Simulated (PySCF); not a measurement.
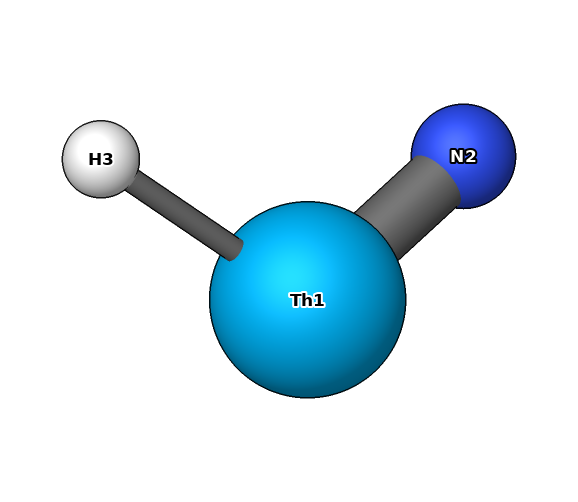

The thickness of each stick grows with its Mayer bond order. Charge 0, singlet. The geometry was computed by an optimisation with PBE0/RSC97/def2-TZVP with core potentials. Method: PBE0/RSC97/def2-TZVP, core potentials on Th (PySCF 2.14.0).

List the Mayer bond orders of Th1–N2, Th1–H3.

```csv
bond,Mayer order,length (Å)
Th1–N2,3.02,1.805
Th1–H3,0.96,2.131
```

The search tried a few shapes and spins; others may lie lower.

Time and hardware: the PySCF run behind this (3 atoms in its input) took 32 s on 4 threads (processor not recorded).
